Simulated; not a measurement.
# F6S, F5S, F4S and more: relaxing the atoms and batch of species, part 2 of 3

The task, for F6S, F5S, F4S and more: 11 runs in a chain (relaxing the atoms and batch of species).

DFT PBE0, Gaussian basis def2-TZVPP, and further levels as typed in the inputs. The steps go on from the part before.

### 5 Relaxing the atoms: F3S, unrestricted PBE0, Gaussian basis def2-TZVPP

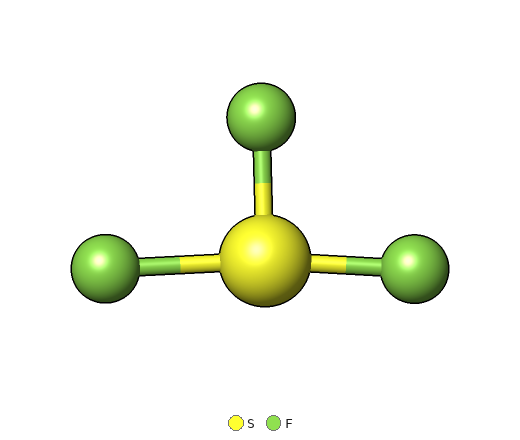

The structure of this step (sulfur yellow, fluorine green).

Input file input.yaml:

```yaml
relax:
  f_tol: 0.001
  max_steps: 200
crystal:
  periodic: [false, false, false]
  atoms:
    - { symbol: S, position_ang: [0.03577, 0.00873, 0.00193] }
    - { symbol: F, position_ang: [1.61273, -0.00555, 0.0929] }
    - { symbol: F, position_ang: [-1.65165, -0.01254, 0.09912] }
    - { symbol: F, position_ang: [-0.00954, 0.87372, -1.23231] }
magnetization:
  spin_polarized: true
  initial_magnetization: 1
basis:
  gaussian: { orbitals: def2-TZVPP }
hamiltonian:
  xc: pbe0
```

The run is started by

```sh
dft run input.yaml --threads 4 --pin off --max-ram 14336MiB --backend cpu --events-out ev --progress --plain --runs-dir out
```

Log, shortened:

```text
Warning: RAYON_NUM_THREADS=4 ignored (pool sized by the plan → 4); use --threads N
[...]
Functional definition: PBE0
[...]
783 factors; their error is unknown
[...]
mean field -18976.24537448 eV, -697.3641549509 hartree, gradient 4.8e-5 eV, S^2 0.760185; 0 other end points of the search recorded, 0 dependent functions left out
[...]
reference -18976.24538888 eV, -697.3641554801 hartree; 22, 21 occupied and 113, 114 virtual orbitals, 783 factors
[...]
Total energy: -18976.52860801 eV, -697.3745635912 hartree
Atom 0 at    -0.001216    -0.142029    -0.008015 Å, force     0.000072    -0.000304     0.000323 eV/Å
Atom 1 at     1.638398     0.078824     0.087578 Å, force    -0.000390     0.000115    -0.000182 eV/Å
Atom 2 at    -1.641941     0.066500     0.095614 Å, force     0.000296     0.000115    -0.000161 eV/Å
Atom 3 at    -0.007931     0.861066    -1.213538 Å, force     0.000023     0.000074     0.000020 eV/Å
Dipole moment:     0.000593    -0.130056     0.051770 e Å
```

Wall time 9.4 s (4 threads of Intel Xeon Platinum 8488C (Sapphire Rapids), shared host); peak memory 0.29 GiB.

Relaxation path:

```
step  energy from step 1 (eV)  largest force component (eV/Å)
   1                   0.0000                          2.8185
   2                  -0.1451                          1.8116
   3                  -0.2697                          0.2860
   4                  -0.2816                          0.1737
   5                  -0.2827                          0.0884
   6                  -0.2832                          0.0063
   7                  -0.2832                          0.0043
   8                  -0.2832                          0.0004
```

Step 1 is the start.

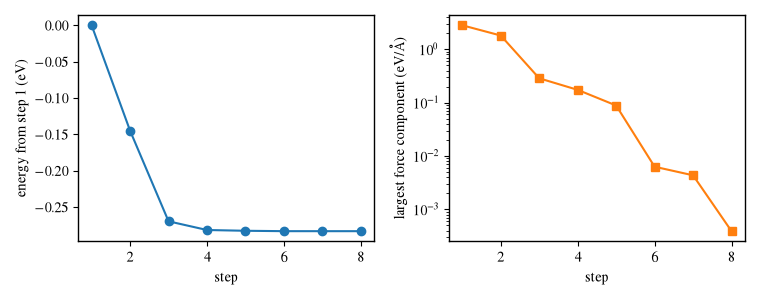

Energy and largest force along the relaxation.

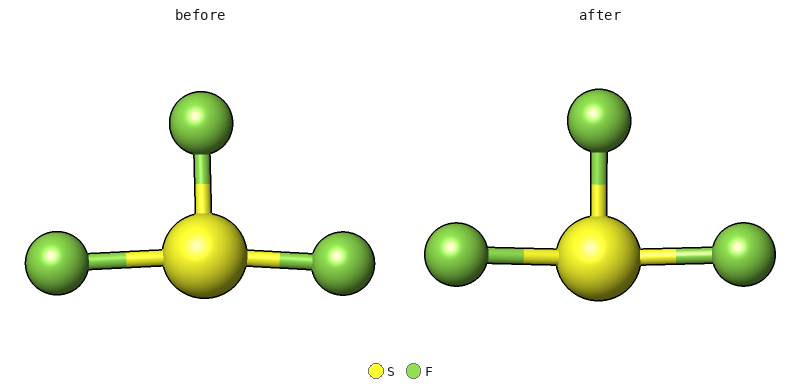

The structure before (left) and after (right) the relaxation, drawn at the same scale.

Before: Bond lengths: S1–F2 1.580 Å, S1–F3 1.690 Å, S1–F4 1.508 Å. Angles: F2–S1–F3 173.3°, F2–S1–F4 94.7°, F3–S1–F4 91.4°.

After: Bond lengths: S1–F2 1.657 Å, S1–F3 1.657 Å, S1–F4 1.568 Å. Angles: F2–S1–F3 163.6°, F2–S1–F4 87.9°, F3–S1–F4 87.9°.

### 6 Relaxing the atoms: F2S, PBE0, Gaussian basis def2-TZVPP

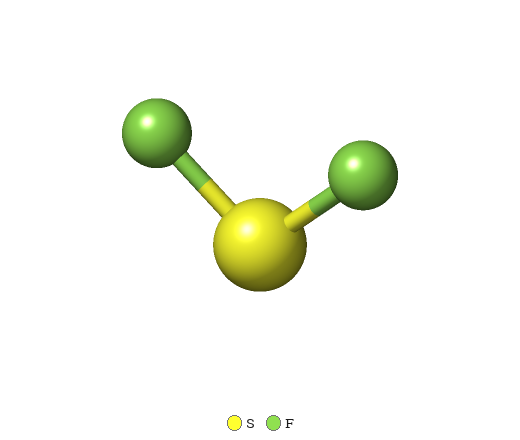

The structure of this step (sulfur yellow, fluorine green).

Input file input.yaml:

```yaml
relax:
  f_tol: 0.001
  max_steps: 200
crystal:
  periodic: [false, false, false]
  atoms:
    - { symbol: S, position_ang: [0.0, 0.0, 0.0] }
    - { symbol: F, position_ang: [0.0, 1.207535, 1.049694] }
    - { symbol: F, position_ang: [0.0, -1.207535, 1.049694] }
basis:
  gaussian: { orbitals: def2-TZVPP }
hamiltonian:
  xc: pbe0
```

The run is started by

```sh
dft run input.yaml --threads 4 --pin off --max-ram 14336MiB --backend cpu --events-out ev --progress --plain --runs-dir out
```

Log, shortened:

```text
Warning: RAYON_NUM_THREADS=4 ignored (pool sized by the plan → 4); use --threads N
[...]
[... 1 set-up line as earlier in the session ...]
[...]
627 factors; their error is unknown
[...]
mean field -16261.55188365 eV, -597.6010092483 hartree, gradient 7.6e-6 eV, S^2 0.000000; 0 other end points of the search recorded, 0 dependent functions left out
[...]
reference -16261.55189838 eV, -597.6010097899 hartree; 17, 17 occupied and 87, 87 virtual orbitals, 627 factors
[...]
reference -16261.55538743 eV, -597.6011380100 hartree; 17, 17 occupied and 87, 87 virtual orbitals, 627 factors
Total energy: -16261.55538743 eV, -597.6011380100 hartree
Atom 0 at     0.000000    -0.000000     0.008607 Å, force     0.000000     0.000000     0.000004 eV/Å
Atom 1 at    -0.000000     1.205900     1.045390 Å, force    -0.000000    -0.000016    -0.000002 eV/Å
Atom 2 at    -0.000000    -1.205900     1.045390 Å, force    -0.000000     0.000016    -0.000002 eV/Å
Dipole moment:    -0.000000     0.000000    -0.221249 e Å
```

It took 2.2 s on 4 threads of Intel Xeon Platinum 8488C (Sapphire Rapids), shared host; peak memory 0.17 GiB.

Step by step:

| step | energy from step 1 (eV) | largest force component (eV/Å) |
| --- | --- | --- |
| 1 | 0.0000 | 0.4845 |
| 2 | -0.0022 | 0.2996 |
| 3 | -0.0035 | 0.0040 |
| 4 | -0.0035 | 0.0011 |
| 5 | -0.0035 | 0.0000 |

Step 1 is the start.

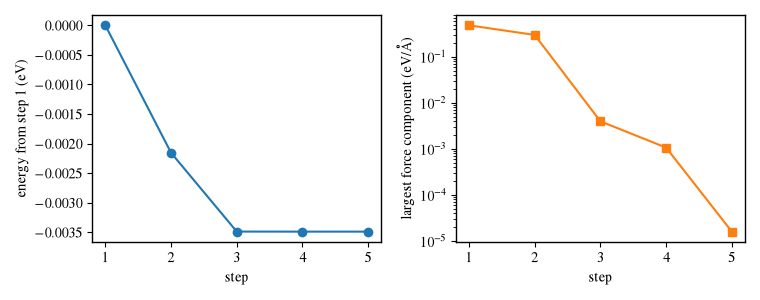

Energy and largest force along the relaxation.

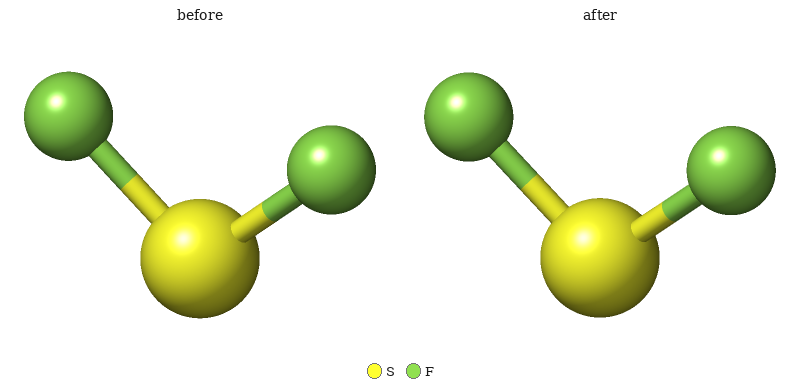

Before and after, at one scale. The change is too small to see at this scale.

Before: Bond lengths: S1–F2 1.600 Å, S1–F3 1.600 Å. Angles: F2–S1–F3 98.0°.

After: Bond lengths: S1–F2 1.590 Å, S1–F3 1.590 Å. Angles: F2–S1–F3 98.6°.

### 7 Relaxing the atoms: FS, unrestricted PBE0, Gaussian basis def2-TZVPP

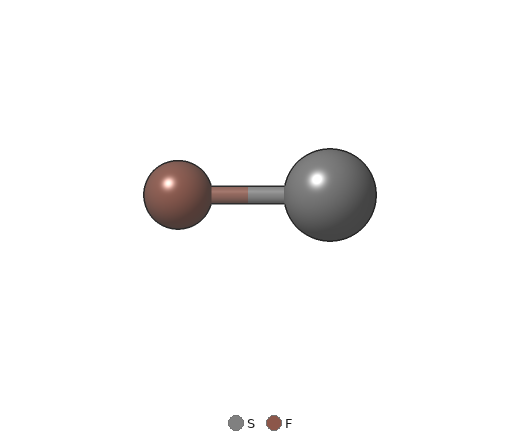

The structure of this step (sulfur grey, fluorine brown).

Input file input.yaml:

```yaml
relax:
  f_tol: 0.001
  max_steps: 200
crystal:
  periodic: [false, false, false]
  atoms:
    - { symbol: S, position_ang: [0.0, 0.0, 0.0] }
    - { symbol: F, position_ang: [0.0, 0.0, 1.6] }
magnetization:
  spin_polarized: true
  initial_magnetization: 1
basis:
  gaussian: { orbitals: def2-TZVPP }
hamiltonian:
  xc: pbe0
```

The run is started by

```sh
dft run input.yaml --threads 4 --pin off --max-ram 14336MiB --backend cpu --events-out ev --progress --plain --runs-dir out
```

Log, shortened:

```text
Warning: RAYON_NUM_THREADS=4 ignored (pool sized by the plan → 4); use --threads N
[...]
[... 1 set-up line as earlier in the session ...]
[...]
471 factors; their error is unknown
[...]
mean field -13545.39621858 eV, -497.7841296336 hartree, gradient 1.8e-5 eV, S^2 0.755162; 0 other end points of the search recorded, 0 dependent functions left out
[...]
reference -13545.39623403 eV, -497.7841302014 hartree; 13, 12 occupied and 60, 61 virtual orbitals, 471 factors
[...]
reference -13545.39676736 eV, -497.7841498009 hartree; 13, 12 occupied and 60, 61 virtual orbitals, 471 factors
Total energy: -13545.39676736 eV, -497.7841498009 hartree
Atom 0 at    -0.000000    -0.000000     0.002870 Å, force    -0.000000    -0.000000    -0.000002 eV/Å
Atom 1 at     0.000000     0.000000     1.597130 Å, force     0.000000     0.000000     0.000002 eV/Å
Dipole moment:     0.000000    -0.000000    -0.165661 e Å
```

Wall time 1.7 s (4 threads of Intel Xeon Platinum 8488C (Sapphire Rapids), shared host); peak memory 0.14 GiB.

Relaxation path:

| step | E - E(step 1) (eV) | largest force component (eV/Å) |
| --- | --- | --- |
| 1 | 0.0000 | 0.1848 |
| 2 | -0.0003 | 0.1164 |
| 3 | -0.0005 | 0.0015 |
| 4 | -0.0005 | 0.0023 |
| 5 | -0.0005 | 0.0000 |

Step 1 is the start. Step 4 was tried and not accepted.

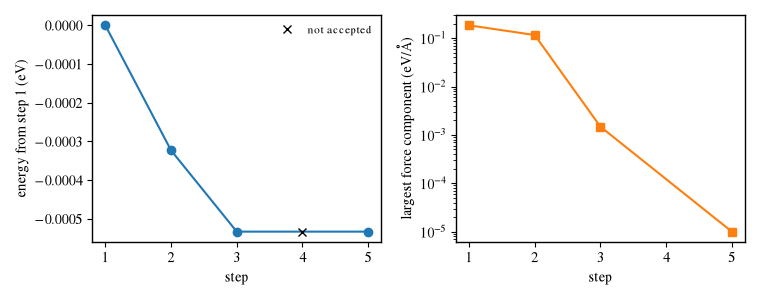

Energy and largest force along the relaxation.

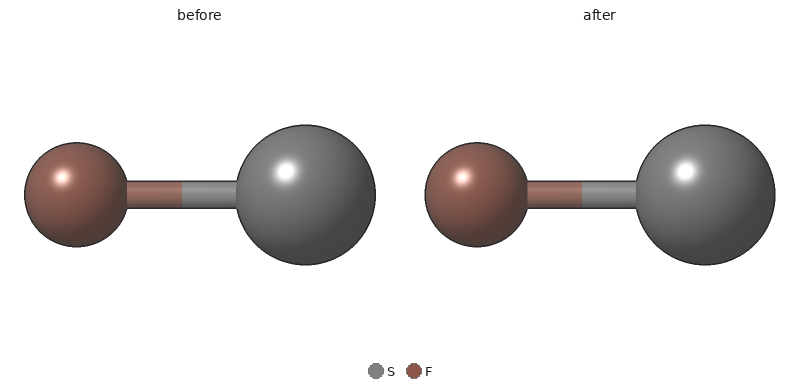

Before and after, at one scale. The change is too small to see at this scale.

Before: Bond lengths: S1–F2 1.600 Å.

After: Bond lengths: S1–F2 1.594 Å.

### 8 Relaxing the atoms: F2OS, PBE0, Gaussian basis def2-TZVPP

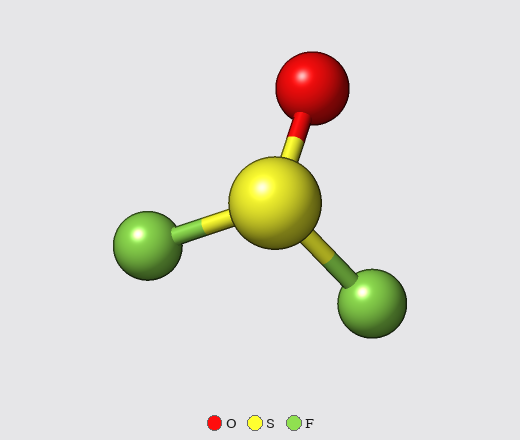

The structure of this step (oxygen red, sulfur yellow, fluorine green).

Input file input.yaml:

```yaml
relax:
  f_tol: 0.001
  max_steps: 200
crystal:
  periodic: [false, false, false]
  atoms:
    - { symbol: O, position_ang: [-0.21608, 1.29594, -0.31924] }
    - { symbol: S, position_ang: [-0.0058, 0.09078, 0.54176] }
    - { symbol: F, position_ang: [1.30479, -0.49719, -0.19774] }
    - { symbol: F, position_ang: [-1.09244, -0.91626, -0.01604] }
basis:
  gaussian: { orbitals: def2-TZVPP }
hamiltonian:
  xc: pbe0
```

The run is started by

```sh
dft run input.yaml --threads 4 --pin off --max-ram 14336MiB --backend cpu --events-out ev --progress --plain --runs-dir out
```

Log, shortened:

```text
Warning: RAYON_NUM_THREADS=4 ignored (pool sized by the plan → 4); use --threads N
[...]
[... 1 set-up line as earlier in the session ...]
[...]
778 factors; their error is unknown
[...]
mean field -18308.23751042 eV, -672.8153187390 hartree, gradient 2.6e-5 eV, S^2 0.000000; 0 other end points of the search recorded, 0 dependent functions left out
[...]
reference -18308.23752519 eV, -672.8153192815 hartree; 21, 21 occupied and 114, 114 virtual orbitals, 778 factors
[...]
Total energy: -18308.58219591 eV, -672.8279856970 hartree
Atom 0 at    -0.241635     1.324772    -0.280849 Å, force    -0.000003     0.000003    -0.000002 eV/Å
Atom 1 at     0.003777     0.158640     0.489146 Å, force     0.000028     0.000012     0.000005 eV/Å
Atom 2 at     1.248308    -0.567837    -0.177687 Å, force    -0.000008     0.000003     0.000006 eV/Å
Atom 3 at    -1.019979    -0.942305    -0.021870 Å, force    -0.000017    -0.000018    -0.000009 eV/Å
Dipole moment:     0.040735    -0.112990     0.321444 e Å
```

Wall time 6.3 s (4 threads of Intel Xeon Platinum 8488C (Sapphire Rapids), shared host); peak memory 0.24 GiB.

The steps of the relaxation:

```
step  energy from step 1 (eV)  largest force component (eV/Å)
   1                   0.0000                          4.0902
   2                  -0.2248                          2.4741
   3                  -0.3208                          1.4554
   4                  -0.3443                          0.1150
   5                  -0.3447                          0.0109
   6                  -0.3447                          0.0039
   7                  -0.3447                          0.0019
   8                  -0.3447                          0.0011
   9                  -0.3447                          0.0000
```

Step 1 is the start.

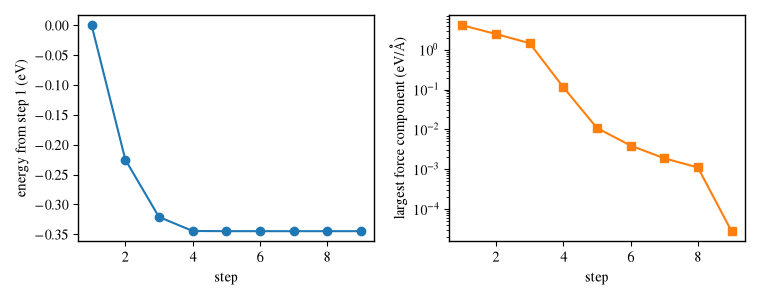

Energy and largest force along the relaxation.

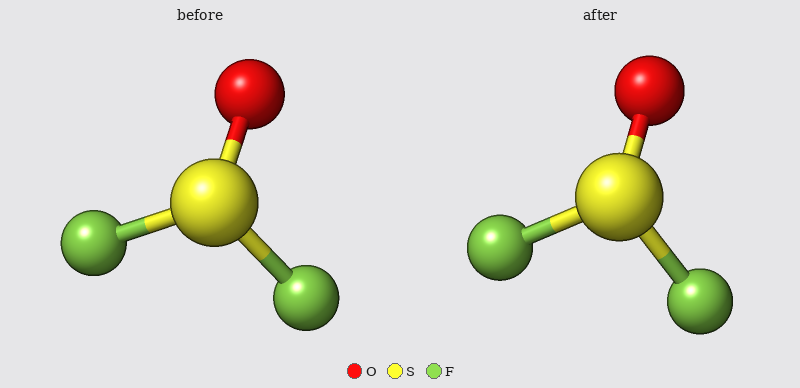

The structure before (left) and after (right) the relaxation, drawn at the same scale.

Before: Bond lengths: O1–S2 1.496 Å, S2–F3 1.616 Å, S2–F4 1.583 Å. Angles: O1–S2–F3 98.3°, O1–S2–F4 102.3°, F3–S2–F4 99.4°.

After: Bond lengths: O1–S2 1.419 Å, S2–F3 1.588 Å, S2–F4 1.588 Å. Angles: O1–S2–F3 106.5°, O1–S2–F4 106.5°, F3–S2–F4 93.0°.

### 9 Relaxing the atoms: FOS, unrestricted PBE0, Gaussian basis def2-TZVPP

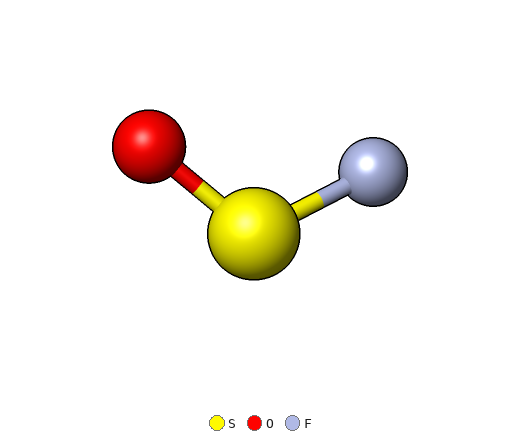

The structure of this step (sulfur yellow, oxygen red, fluorine light blue).

Input file input.yaml:

```yaml
relax:
  f_tol: 0.001
  max_steps: 200
crystal:
  periodic: [false, false, false]
  atoms:
    - { symbol: S, position_ang: [0.03577, 0.00873, 0.00193] }
    - { symbol: O, position_ang: [-0.03727, 1.44445, -0.0071] }
    - { symbol: F, position_ang: [1.49835, -0.51254, -0.00088] }
magnetization:
  spin_polarized: true
  initial_magnetization: 1
basis:
  gaussian: { orbitals: def2-TZVPP }
hamiltonian:
  xc: pbe0
```

The run is started by

```sh
dft run input.yaml --threads 4 --pin off --max-ram 14336MiB --backend cpu --events-out ev --progress --plain --runs-dir out
```

Log, shortened:

```text
Warning: RAYON_NUM_THREADS=4 ignored (pool sized by the plan → 4); use --threads N
[...]
[... 1 set-up line as earlier in the session ...]
[...]
622 factors; their error is unknown
[...]
mean field -15592.19639581 eV, -573.0026487757 hartree, gradient 2.8e-5 eV, S^2 0.756643; 0 other end points of the search recorded, 0 dependent functions left out
[...]
reference -15592.19641168 eV, -573.0026493588 hartree; 17, 16 occupied and 87, 88 virtual orbitals, 622 factors
[...]
reference -15592.26386964 eV, -573.0051283933 hartree; 17, 16 occupied and 87, 88 virtual orbitals, 622 factors
Total energy: -15592.26386964 eV, -573.0051283933 hartree
Atom 0 at    -0.007341    -0.005839     0.002208 Å, force     0.000000    -0.000002     0.000000 eV/Å
Atom 1 at    -0.014648     1.444045    -0.007193 Å, force     0.000004    -0.000003     0.000000 eV/Å
Atom 2 at     1.518840    -0.497565    -0.001064 Å, force    -0.000004     0.000006    -0.000000 eV/Å
Dipole moment:    -0.188626    -0.300884     0.002757 e Å
```

Run time: 4.5 s. Hardware: 4 threads of Intel Xeon Platinum 8488C (Sapphire Rapids), shared host; peak memory 0.2 GiB.

Step by step:

| step | E - E(step 1) (eV) | largest force component (eV/Å) |
| --- | --- | --- |
| 1 | 0.0000 | 2.0359 |
| 2 | -0.0361 | 1.3737 |
| 3 | -0.0673 | 0.0985 |
| 4 | -0.0675 | 0.0149 |
| 5 | -0.0675 | 0.0030 |
| 6 | -0.0675 | 0.0019 |
| 7 | -0.0675 | 0.0000 |

Step 1 is the start.

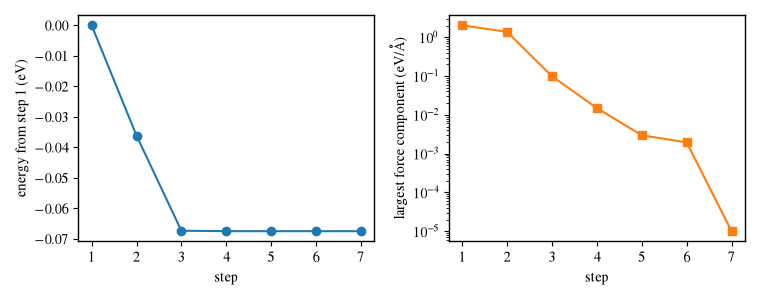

Energy and largest force along the relaxation.

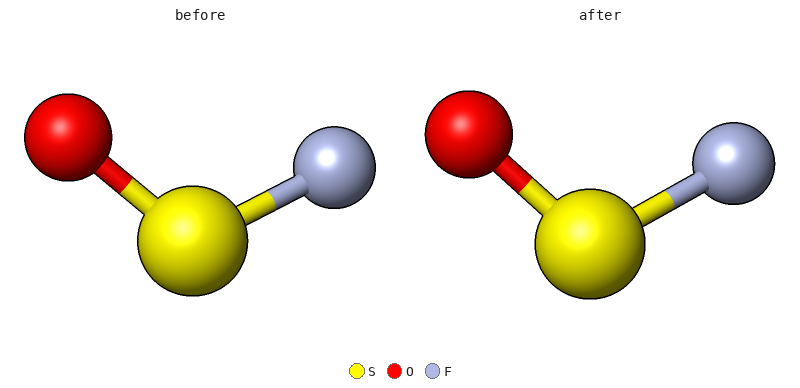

The structure before (left) and after (right) the relaxation, drawn at the same scale.

Before: Bond lengths: S1–O2 1.438 Å, S1–F3 1.553 Å. Angles: O2–S1–F3 112.5°.

After: Bond lengths: S1–O2 1.450 Å, S1–F3 1.603 Å. Angles: O2–S1–F3 108.1°.

### 10 Relaxing the atoms: F5S, PBE0, Gaussian basis def2-TZVPP, charge +1

Input file input.yaml:

```yaml
relax:
  f_tol: 0.001
  max_steps: 200
crystal:
  periodic: [false, false, false]
  atoms:
    - { symbol: S, position_ang: [0.03577, 0.00873, 0.00193] }
    - { symbol: F, position_ang: [-0.03727, -0.00555, 1.5229] }
    - { symbol: F, position_ang: [-0.00165, -0.01254, -1.53088] }
    - { symbol: F, position_ang: [1.52046, -0.02628, 0.01769] }
    - { symbol: F, position_ang: [-0.74737, 1.36529, 0.001] }
    - { symbol: F, position_ang: [-0.77309, -1.34201, -0.03093] }
total_charge: 1
basis:
  gaussian: { orbitals: def2-TZVPP }
hamiltonian:
  xc: pbe0
```

The run is started by

```sh
dft run input.yaml --threads 4 --pin off --max-ram 14336MiB --backend cpu --events-out ev --progress --plain --runs-dir out
```

Log, shortened:

```text
Warning: RAYON_NUM_THREADS=4 ignored (pool sized by the plan → 4); use --threads N
[...]
[... 1 set-up line as earlier in the session ...]
[...]
1095 factors; their error is unknown
[...]
mean field -24397.30936054 eV, -896.5845819095 hartree, gradient 3.0e-5 eV, S^2 0.000000; 0 other end points of the search recorded, 0 dependent functions left out
[...]
reference -24397.30937461 eV, -896.5845824269 hartree; 30, 30 occupied and 167, 167 virtual orbitals, 1095 factors
[...]
Atom 1 at    -0.020178    -0.007847     1.526585 Å, force    -0.000023     0.000003    -0.000011 eV/Å
Atom 2 at     0.019174     0.003712    -1.532680 Å, force    -0.000026     0.000000    -0.000005 eV/Å
Atom 3 at     1.495786    -0.021471     0.016123 Å, force     0.000010     0.000002    -0.000003 eV/Å
Atom 4 at    -0.731940     1.303570    -0.007523 Å, force     0.000042     0.000009    -0.000004 eV/Å
Atom 5 at    -0.765469    -1.288262    -0.017749 Å, force     0.000046    -0.000000    -0.000007 eV/Å
Dipole moment:    -0.000007    -0.000001     0.000011 e Å
```

Wall time 11 s (4 threads of Intel Xeon Platinum 8488C (Sapphire Rapids), shared host); peak memory 0.51 GiB.

Step by step:

| step | E - E(step 1) (eV) | largest force component (eV/Å) |
| --- | --- | --- |
| 1 | 0.0000 | 3.6332 |
| 2 | -0.1215 | 2.7293 |
| 3 | -0.2295 | 0.0439 |
| 4 | -0.2301 | 0.0011 |
| 5 | -0.2301 | 0.0013 |
| 6 | -0.2301 | 0.0001 |

Step 1 is the start.

Before: Bond lengths: S1–F2 1.523 Å, S1–F3 1.533 Å, S1–F4 1.485 Å, S1–F5 1.566 Å, S1–F6 1.575 Å. Angles: F2–S1–F3 175.6°, F2–S1–F4 92.1°, F2–S1–F5 89.1°, F2–S1–F6 89.3°, F3–S1–F4 92.0°, F3–S1–F5 90.0°, F3–S1–F6 87.4°, F4–S1–F5 121.3°, F4–S1–F6 119.6°, F5–S1–F6 119.1°.

After: Bond lengths: S1–F2 1.530 Å, S1–F3 1.530 Å, S1–F4 1.497 Å, S1–F5 1.497 Å, S1–F6 1.497 Å. Angles: F2–S1–F3 180.0°, F2–S1–F4 90.0°, F2–S1–F5 90.0°, F2–S1–F6 90.0°, F3–S1–F4 90.0°, F3–S1–F5 90.0°, F3–S1–F6 90.0°, F4–S1–F5 120.0°, F4–S1–F6 120.0°, F5–S1–F6 120.0°.

(Part 2 of 3 ends here.)
